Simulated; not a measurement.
# What SrZrO3 (model cell, started as cubic perovskite with Zr in the octahedra) distorts into, part 2 of 3

Aim: this structure of SrZrO3 (model cell, started as cubic perovskite with Zr in the octahedra) is to be tested for unstable modes, and one is followed downhill.

DFT LDA, scalar-relativistic, plane waves, PAW; PAW set soft_1.

So far, highest frequency on the path or at a solved wavevector (cm⁻¹): step 2 (response at finite wavevector) 876. Also lowest frequency on the path (cm⁻¹): step 2 -195.

The structure was built from a prototype and need not be the compound's stable phase.

## 4. The mode frozen in, largest atomic shift 0.45 Å

The atoms are moved along the unstable eigenvector, the largest shift by 0.45 Å, with the cell fixed.

Contents of input.yaml:

```yaml
crystal:
  lattice:
    - [4.0956561794, 4.0956561794, 0.0]
    - [4.0956561794, 0.0, 4.0956561794]
    - [4.0956561794, 0.0, -4.0956561794]
  atoms:
    - { symbol: Sr, position: [0.0, 0.0, 0.0] }
    - { symbol: Sr, position: [0.0, 0.5, 0.5] }
    - { symbol: Zr, position: [0.5, 0.25, 0.75] }
    - { symbol: Zr, position: [0.5, 0.75, 0.25] }
    - { symbol: O, position: [0.5776915927, 0.0, 0.0] }
    - { symbol: O, position: [0.4223084073, 0.5, 0.5] }
    - { symbol: O, position: [0.0, 0.4223084073, 0.0] }
    - { symbol: O, position: [0.0, 0.0776915927, 0.5] }
    - { symbol: O, position: [0.5776915927, -0.0776915927, 0.5] }
    - { symbol: O, position: [0.4223084073, 0.5776915927, 0.0] }
kpoints:
  mp_grid: { grid: [6, 6, 6] }
hamiltonian:
  xc: lda
  pseudopotentials: { kind: paw, paw: { folder: soft_1 }, xc_functional: pbe }
scf:
  occupations: { method: gaussian, width: 0.02 }
output:
  forces: true
  stress: true
  eigenvalues: true
```

The run is started by

```
$ dft run input.yaml --threads 4 --pin off --max-ram 16384MiB --backend cpu --events-out ev --progress --plain --runs-dir out
```

Numbers of over 12 decimals in the logs are rounded to 6 here.

Output:

```text
[...]
Crystal: 10 atoms, lattice volume = 137.404 Å³
Basis set: ecut = 420 eV, 2733 PW (Γ)
Bands: 50, of which v1, the nominal top of the filled ones, is band 40 counted from 1 (39 counted from 0)
Symmetry: 12 space group operations
[...]
k-points: 32 of 216
[...]
k-point 0: bands = [... 36 lower, 8.3371, 8.4430, 8.4430, 8.6270, 12.4099, 12.4579, 12.4579, 14.0540, ... 5 higher]
  k-point 1: bands = [... 36 lower, 8.2306, 8.3200, 8.4472, 8.4472, 12.6627, 12.7550, 12.7550, 14.5544, ... 5 higher]
  k-point 2: bands = [... 36 lower, 7.9514, 8.2413, 8.2896, 8.2896, 13.3061, 13.3790, 13.3790, 14.4276, ... 5 higher]
  k-point 31: bands = [... 36 lower, 8.1160, 8.1160, 8.4064, 8.4064, 13.5689, 13.5689, 14.1865, 14.1865, ... 5 higher]
[key lines of the parts left out:]
SCF converged after 8 iterations
Free energy (F): -18394.215098 eV
Fermi energy:    10.536655 eV
P = ⅓ Tr σ = -4.7993 GPa (-47.993 kbar)
```

Wall time 1.9 s (4 threads of Intel Xeon 6975P-C (Granite Rapids), shared host); peak memory 0.61 GiB; 6.8 s of CPU time.

This step gave:

| Item | Value |
| --- | --- |
| pressure | -4.799 GPa |
| gap on the k-mesh | 3.747 eV |
| energy from the undistorted cell | -49.98 meV/atom |

The energy, extrapolated to zero smearing, is -49.98 meV/atom against the undistorted cell.

The run ends at a pressure of -4.80 GPa, with forces up to 0.22 eV/Å.

## 5. Energy along the mode, all amplitudes (two of the runs are shown above)

An imaginary frequency means negative curvature, so the energy should fall and then rise again as anharmonic terms take over.

Numbers from this step:

```
depth at the lowest point sampled  : 49.98 meV/atom
largest atomic shift at that point : 0.45 Å
```

The energy from the parent by largest atomic shift:

```
largest atomic shift (Å)  energy from the parent (meV/atom)
                   0.000                                  0
                   0.040                              -1.06
                   0.080                              -4.18
                   0.140                              -12.2
                   0.220                              -27.1
                   0.320                              -45.8
                   0.450                              -50.0
                   0.600                               18.3
```

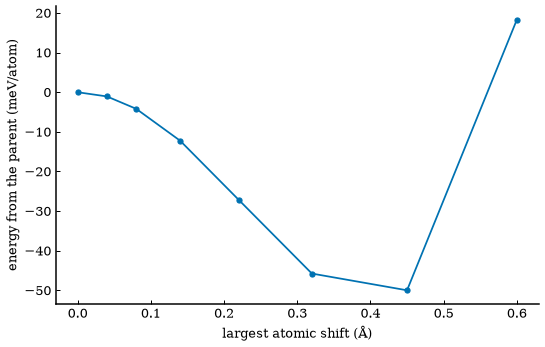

Energy from the parent against largest atomic shift.

Displacement at unit largest shift by atom:

```
atom   x (Å)   y (Å)   z (Å)   size
 Sr1   0.000   0.000   0.000  0.000
 Sr2   0.000   0.000   0.000  0.000
 Zr3   0.000   0.000   0.000  0.000
 Zr4   0.000   0.000   0.000  0.000
  O5   0.707   0.707   0.000  1.000
  O6  -0.707  -0.707   0.000  1.000
  O7  -0.707   0.000  -0.707  1.000
  O8   0.707   0.000   0.707  1.000
  O9   0.000   0.707  -0.707  1.000
 O10   0.000  -0.707   0.707  1.000
```

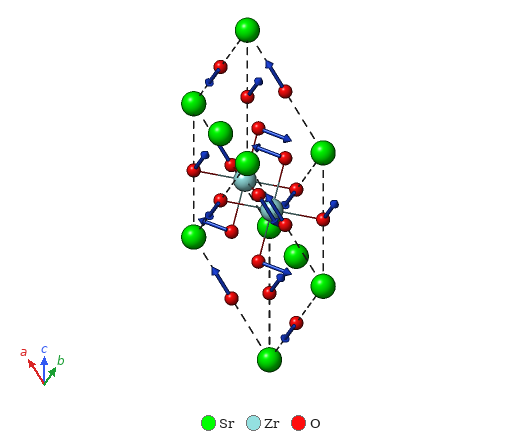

Displacement at unit largest shift as arrows, the longest 1.000 Å. Some periodic images of atoms are drawn too.

The lowest of the steps tried is at 0.45 Å, 50.0 meV/atom below the parent; the bottom of the well need not coincide with a step.

## 6. Relaxing from the distorted cell

Starting from the lowest point found, all atoms and the cell are let go, so that strain and other modes of the same symmetry can join in.

Changes to input.yaml since step 4:

```diff
@@ -22,3 +22,3 @@
 scf:
-  occupations: { method: gaussian, width: 0.02 }
+  occupations: { method: fixed }
 output:
@@ -27 +27,10 @@
   eigenvalues: true
+  write_density: true
+  write_potential: true
+  elf: true
+  volumetric_format: npy
+relax:
+  adjacent_minimum: "off"
+  f_tol: 0.002
+  max_steps: 120
+  cell: { stress_tol: 0.03 }
```

Output:

```text
[...]
Crystal: 10 atoms, lattice volume = 137.404 Å³
Basis set: ecut = 420 eV, 2733 PW (Γ)
Bands: 50, of which v1, the nominal top of the filled ones, is band 40 counted from 1 (39 counted from 0)
Symmetry: 12 space group operations
[...]
k-points: 32 of 216
[...]
SCF iter   1: F=—  HF=-18395.098345 eV  |F-HF|=—  |Δ(HF+E_count)|=         —  Δρ=5.71e-2  dr2=3.46e0  ethr=3.10e-3  ⟨swp⟩=5.6  Hψ=6633  notcnv=0  defer=230
[...]
SCF iter   8: F=-18394.215098 eV  HF=-18394.215098 eV  |F-HF|=4.26e-10  |Δ(HF+E_count)|=   1.33e-9  Δρ=2.04e-6  dr2=4.72e-9  ethr=1.25e-10  ⟨swp⟩=23.0  Hψ=16273  notcnv=0
SCF 1 converged in 8 iterations: F = -18394.215098 eV  dr2 = 4.72e-9
[...]
relax step   1: F+E_penalty+E_count = -18394.21509785 eV  Δ(F+E_penalty+E_count) = +0.000e0 eV  max|allowed force component| = 1.557e-1 eV/Å  Δτ_max = 0.0000 Å  P = -4.799 GPa  Ω = 137.404 Å³  (8 SCF iters, dr2 threshold 1.00e-7 eV, accepted)
Crystal: 10 atoms, lattice volume = 131.715 Å³
Basis set: ecut = 420 eV, 2619 PW (Γ)
[...]
iter 1 solved again at ethr=3.21e-5 eV; its pass at ethr=3.10e-3 eV (dr2=2.57e-2 eV) is discarded
[...]
SCF iter   6: F=-18394.280857 eV  HF=-18394.280857 eV  |F-HF|=1.02e-8  |Δ(HF+E_count)|=   8.53e-8  Δρ=5.40e-6  dr2=3.62e-8  ethr=1.25e-9  ⟨swp⟩=21.0  Hψ=16056  notcnv=0
SCF 2 converged in 6 iterations: F = -18394.280857 eV  dr2 = 3.62e-8
[...]
relax step   2: F+E_penalty+E_count = -18394.28085699 eV  Δ(F+E_penalty+E_count) = -6.576e-2 eV  max|allowed force component| = 1.550e-2 eV/Å  Δτ_max = 0.0134 Å  P = +2.333 GPa  Ω = 131.715 Å³  energy of the carried Pulay correction = +1.569e-2 eV  (6 SCF iters, dr2 threshold 1.00e-6 eV, accepted)
Crystal: 10 atoms, lattice volume = 133.603 Å³
Basis set: ecut = 420 eV, 2661 PW (Γ)
[...]
SCF iter   5: F=-18394.305392 eV  HF=-18394.305392 eV  |F-HF|=1.50e-8  |Δ(HF+E_count)|=   2.63e-7  Δρ=1.30e-5  dr2=1.67e-7  ethr=1.25e-9  ⟨swp⟩=19.9  Hψ=17347  notcnv=0
SCF 3 converged in 5 iterations: F = -18394.305392 eV  dr2 = 1.67e-7
relax step   3: F+E_penalty+E_count = -18394.30539233 eV  Δ(F+E_penalty+E_count) = -2.454e-2 eV  max|allowed force component| = 3.572e-2 eV/Å  Δτ_max = 0.0063 Å  P = +0.150 GPa  Ω = 133.603 Å³  energy of the carried Pulay correction = +1.041e-2 eV  (5 SCF iters, dr2 threshold 1.00e-6 eV, accepted)
[...]
relax step   4: F+E_penalty+E_count = -18394.30618679 eV  Δ(F+E_penalty+E_count) = -7.945e-4 eV  max|allowed force component| = 2.454e-2 eV/Å  Δτ_max = 0.0031 Å  P = +0.045 GPa  Ω = 133.697 Å³  energy of the carried Pulay correction = +1.015e-2 eV  (4 SCF iters, dr2 threshold 2.29e-7 eV, accepted)
[...]
relax step   5: F+E_penalty+E_count = -18394.30668641 eV  Δ(F+E_penalty+E_count) = -4.996e-4 eV  max|allowed force component| = 2.132e-3 eV/Å  Δτ_max = 0.0068 Å  P = -0.006 GPa  Ω = 133.802 Å³  energy of the carried Pulay correction = +9.854e-3 eV  (6 SCF iters, dr2 threshold 3.77e-8 eV, accepted)
[...]
relax step   6: F+E_penalty+E_count = -18394.30667753 eV  Δ(F+E_penalty+E_count) = +8.874e-6 eV  max|allowed force component| = 6.964e-5 eV/Å  Δτ_max = 0.0007 Å  P = +0.001 GPa  Ω = 133.809 Å³  energy of the carried Pulay correction = +9.836e-3 eV  (6 SCF iters, accepted)
[...]
relax step   7: F+E_penalty+E_count = -18394.29834111 eV  Δ(F+E_penalty+E_count) = +8.336e-3 eV  max|allowed force component| = 1.057e-4 eV/Å  Δτ_max = 0.0000 Å  P = -0.116 GPa  Ω = 133.809 Å³  stress off target by 1.61e-1 GPa  SCF on the basis re-selected at this cell (its energy is not comparable with the rows above)  (5 SCF iters)
[...]
relax step   8: F+E_penalty+E_count = -18394.29863761 eV  Δ(F+E_penalty+E_count) = -2.965e-4 eV  max|allowed force component| = 3.195e-5 eV/Å  Δτ_max = 0.0004 Å  P = -0.002 GPa  Ω = 133.714 Å³  energy of the carried Pulay correction = +2.525e-4 eV  (4 SCF iters, dr2 threshold 6.49e-8 eV, accepted)
[...]
SCF iter   1: F=—  HF=-18394.298288 eV  |F-HF|=—  |Δ(HF+E_count)|=         —  Δρ=9.17e-6  dr2=2.53e-8  ethr=3.28e-7  ⟨swp⟩=4.0  Hψ=11476  notcnv=0  defer=254
eigensolver tolerance schedule: the retry pair's looser diagonalisation over-reported the residual by 10383.23 of it (diagonalisation noise at an unbounded share of the residual, at the tolerance the schedule requests for it); recorded, not acted on — ethr = c·dr2/N_el stays at c = 1.0e-1
[...]
SCF iter   2: F=—  HF=-18394.298290 eV  |F-HF|=—  |Δ(HF+E_count)|=   1.54e-6  Δρ=4.49e-6  dr2=9.08e-9  ethr=3.16e-11  ⟨swp⟩=3.8  Hψ=4203  notcnv=0  defer=251
[...]
SCF iter   5: F=-18394.298290 eV  HF=-18394.298290 eV  |F-HF|=3.64e-12  |Δ(HF+E_count)|=  2.18e-11  Δρ=8.93e-8  dr2=7.58e-12  ethr=1.00e-12  ⟨swp⟩=20.6  Hψ=13001  notcnv=0
SCF 9 converged in 5 iterations: F = -18394.298290 eV  dr2 = 7.58e-12
relax step   9: F+E_penalty+E_count = -18394.29828987 eV  Δ(F+E_penalty+E_count) = +3.477e-4 eV  max|allowed force component| = 1.529e-5 eV/Å  Δτ_max = 0.0000 Å  P = -0.004 GPa  Ω = 133.714 Å³  stress off target by 6.11e-3 GPa  SCF on the basis re-selected at this cell (its energy is not comparable with the rows above)  (5 SCF iters)
[...]
SCF converged after 5 iterations
Free energy (F): -18394.298290 eV
[...]
Internal energy: -18394.298290 eV  (E = F + TS)
E sigma→0 (E₀):  -18394.298290 eV
Fermi energy:    9.058923 eV
[...]
--- Forces (eV/Å), atoms counted from 1 ---
  atom   1  Sr    -0.00000000     0.00000000    -0.00000000
  atom   2  Sr     0.00000000     0.00000000     0.00000000
  atom   3  Zr    -0.00000000     0.00000000     0.00000000
  atom   4  Zr    -0.00000000     0.00000000    -0.00000000
  atom   5  O      0.00001529     0.00001529     0.00000000
  atom   6  O     -0.00001529    -0.00001529    -0.00000000
  atom   7  O     -0.00001529     0.00000000    -0.00001529
  atom   8  O      0.00001529     0.00000000     0.00001529
  atom   9  O      0.00000000     0.00001529    -0.00001529
  atom  10  O     -0.00000000    -0.00001529     0.00001529
  max |Σ_I F_I| component: 9.83e-18 eV/Å
--- Stress (GPa, compression-positive) ---
       -0.004099       0.001007       0.001007
        0.001007      -0.004099      -0.001007
        0.001007      -0.001007      -0.004099
  P = ⅓ Tr σ = -0.0041 GPa (-0.041 kbar)
--- Band table (eV; the first three rows and the last of 32) ---
  k-point 0: bands = [... 36 lower, 8.7502, 8.8671, 8.8671, 9.0589, 12.7907, 12.9234, 12.9234, 14.6389, ... 6 higher]
  k-point 1: bands = [... 36 lower, 8.6590, 8.7562, 8.8526, 8.8526, 13.0713, 13.2345, 13.2345, 15.1422, ... 6 higher]
  k-point 2: bands = [... 36 lower, 8.2876, 8.6553, 8.6566, 8.6566, 13.7860, 13.8809, 13.8809, 14.9395, ... 6 higher]
  k-point 31: bands = [... 36 lower, 8.5201, 8.5201, 8.7805, 8.7805, 14.1092, 14.1092, 14.7888, 14.7888, ... 6 higher]
--- Relaxed structure (7 steps of the walk, 7 accepted, 2 SCFs on fresh bases) ---
  F+E_penalty+E_count = -18394.29828987 eV   max|allowed force component| = 1.529e-5 eV/Å   (the final SCF, on the basis selected at the relaxed cell)
  cell:  # Å, volume = 133.7143 Å³
    - [4.075712, 4.075712, -3.469446951953614e-18]
    - [4.075712, -1.3877787807814457e-17, 4.075712]
    - [4.041749, 0.033963, -4.041749]
  atoms:
    - { symbol: Sr, position: [1.0588800670707958e-19, 0, 0] }
    - { symbol: Sr, position: [-3.5914196963582334e-19, 0.500000, 0.5] }
    - { symbol: Zr, position: [0.5, 0.250000, 0.75] }
    - { symbol: Zr, position: [0.5, 0.750000, 0.250000] }
    - { symbol: O, position: [0.572520, 0, 0] }
    - { symbol: O, position: [0.427480, 0.500000, 0.500000] }
    - { symbol: O, position: [0.0, 0.427480, 0.0] }
    - { symbol: O, position: [6.505213034913027e-19, 0.072520, 0.500000] }
    - { symbol: O, position: [0.572520, -0.072520, 0.5] }
    - { symbol: O, position: [0.427480, 0.572520, 2.220446049250313e-16] }
```

Elapsed: 16 s, on 4 threads; peak memory 0.64 GiB.

The steps of the relaxation:

```
step  energy less that of the first step (eV)  largest force component (eV/Å)  pressure (GPa)  volume (Å³)
   1                                   0.0000                          0.1557           -4.80       137.40
   2                                  -0.0658                          0.0155            2.33       131.71
   3                                  -0.0903                          0.0357            0.15       133.60
   4                                  -0.0911                          0.0245            0.04       133.70
   5                                  -0.0916                          0.0021           -0.01       133.80
   6                                  -0.0916                          0.0001            0.00       133.81
  7*                                  -0.0832                          0.0001           -0.12       133.81
   8                                  -0.0835                          0.0000            0.00       133.71
  9*                                  -0.0832                          0.0000            0.00       133.71
```

Relaxation steps marked * repeat the geometry before them on a plane-wave basis chosen anew for their cell, so energy and pressure can jump there.

The run keeps the 12 symmetry operations that it works with, so distortions that break them were not tested.

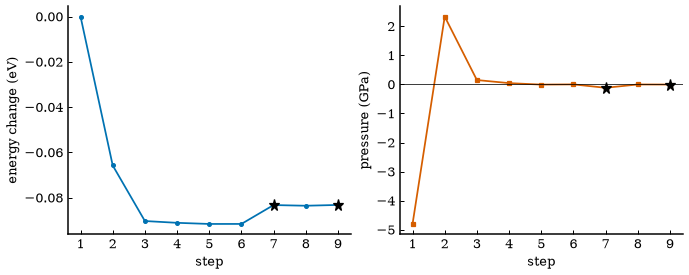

Energy and pressure along the relaxation. Stars mark steps on a basis chosen anew.

```
conventional cell, symmetrised  before   after  change
                         a (Å)   5.792   5.764  -0.5 %
                         b (Å)   5.792   5.764  -0.5 %
                         c (Å)  14.188  13.942  -1.7 %
              volume (Å³/atom)   13.74   13.37  -2.7 %
```

The atoms that moved most (Å, as changes of fractional coordinates times the final cell):

```
atom      dx      dy      dz  length
  O5  -0.021  -0.021   0.000   0.030
  O9   0.000  -0.021   0.021   0.030
  O8  -0.021   0.000  -0.021   0.030
 O10   0.000   0.021  -0.021   0.030
  O7   0.021   0.000   0.021   0.030
  O6   0.021   0.021   0.000   0.030
```

Numbers from this step:

- pressure: -0.004099 GPa
- gap on the k-mesh: 3.732 eV
- volume per atom: 13.37 Å³

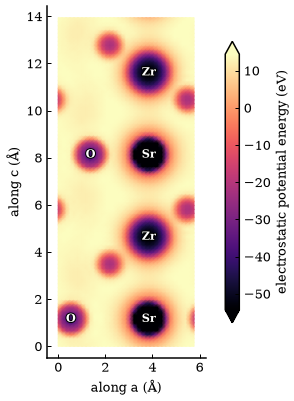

Electrostatic potential energy in the ac plane of the conventional cell at fractional y = 0.333, with atoms of Sr and Zr and O within 0.2 Å of it. With pseudopotentials it is smooth inside the atoms' cores, unlike the true potential.

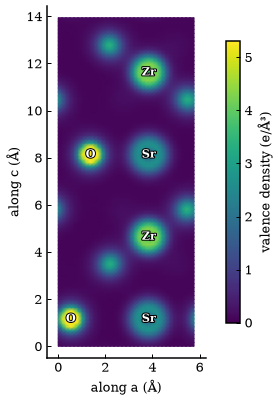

Valence density in the ac plane of the conventional cell at fractional y = 0.333, with atoms of Sr and Zr and O within 0.2 Å of it. It is the smooth field of the valence electrons, not physical close to the nuclei.

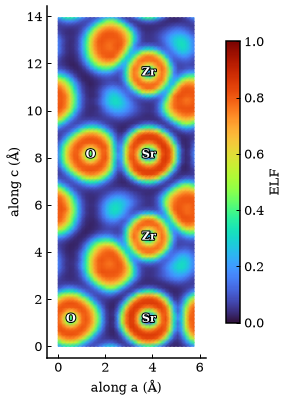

ELF in the ac plane of the conventional cell at fractional y = 0.333, with atoms of Sr and Zr and O within 0.2 Å of it. It is the smooth field of the valence electrons, not physical close to the nuclei.

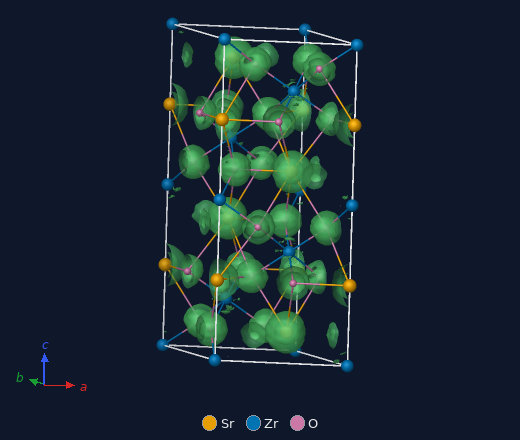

Surface of ELF = 0.79. Bonds to atoms that aren't drawn are left out.

The distorted start has space group R-3c; the relaxation ends in R-3c.

## 7. The new phase in its own primitive cell

The relaxed structure is symmetrised, reduced to its primitive cell and relaxed tightly, as its phonons need.

Contents of input.yaml:

```yaml
crystal:
  lattice:
    - [2.88196365, 1.6639024891, 4.6474008575]
    - [-2.88196365, 1.6639024891, 4.6474008575]
    - [0.0, -3.3278049782, 4.6474008575]
  atoms:
    - { symbol: Sr, position: [0.75, 0.75, 0.75] }
    - { symbol: Sr, position: [0.25, 0.25, 0.25] }
    - { symbol: Zr, position: [0.5, 0.5, 0.5] }
    - { symbol: Zr, position: [0.0, 0.0, 0.0] }
    - { symbol: O, position: [0.3225200563, 0.75, 0.1774799437] }
    - { symbol: O, position: [0.6774799437, 0.25, 0.8225200563] }
    - { symbol: O, position: [0.1774799437, 0.3225200563, 0.75] }
    - { symbol: O, position: [0.8225200563, 0.6774799437, 0.25] }
    - { symbol: O, position: [0.25, 0.8225200563, 0.6774799437] }
    - { symbol: O, position: [0.75, 0.1774799437, 0.3225200563] }
kpoints:
  mp_grid: { grid: [6, 6, 6] }
hamiltonian:
  xc: lda
  pseudopotentials: { kind: paw, paw: { folder: soft_1 }, xc_functional: pbe }
scf:
  occupations: { method: fixed }
output:
  forces: true
  stress: true
  eigenvalues: true
relax:
  adjacent_minimum: "off"
  f_tol: 0.001
  max_steps: 60
  cell: { stress_tol: 0.01 }
```

Output:

```text
[...]
Crystal: 10 atoms, lattice volume = 133.714 Å³
Basis set: ecut = 420 eV, 2661 PW (Γ)
Bands: 50, of which v1, the nominal top of the filled ones, is band 40 counted from 1 (39 counted from 0)
Symmetry: 12 space group operations
[...]
k-points: 32 of 216
[...]
- { symbol: Zr, position: [0.500000, 0.500000, 0.500000] }
    - { symbol: Zr, position: [0.0, 0.0, 0.0] }
    - { symbol: O, position: [0.322520, 0.750000, 0.177480] }
    - { symbol: O, position: [0.6774799437, 0.250000, 0.8225200563] }
    - { symbol: O, position: [0.177480, 0.322520, 0.750000] }
    - { symbol: O, position: [0.8225200563, 0.6774799437, 0.250000] }
    - { symbol: O, position: [0.250000, 0.822520, 0.677480] }
    - { symbol: O, position: [0.75, 0.177480, 0.322520] }
[key lines of the parts left out:]
SCF converged after 6 iterations
Free energy (F): -18394.298290 eV
Fermi energy:    9.058923 eV
P = ⅓ Tr σ = -0.0041 GPa (-0.041 kbar)
```

The job ended after 3.9 s (4 threads; peak memory 0.62 GiB; 14 s of CPU time).

Little changed from the start: no atom moved by 0.005 Å and no cell edge by 0.1 %.

Numbers from this step:

| Item | Value |
| --- | --- |
| pressure | -0.004101 GPa |
| direct gap on mesh | 3.732 eV |

The largest force component left is 0.021 meV/Å and the pressure is -0.004 GPa, within the tolerances set. The cell now holds 13.37 Å³/atom.

(Continued in part 3 of 3.)

[Logs are printed without paths, hosts, clocks, repeated set-up lines and the standing remarks that a program may print on its own settings, such as how far it seeks lower states.]

[Hosts, paths, dates, database ids (printed as entryN), source tags and the programs' standing remarks are cut or masked in the printed files.]
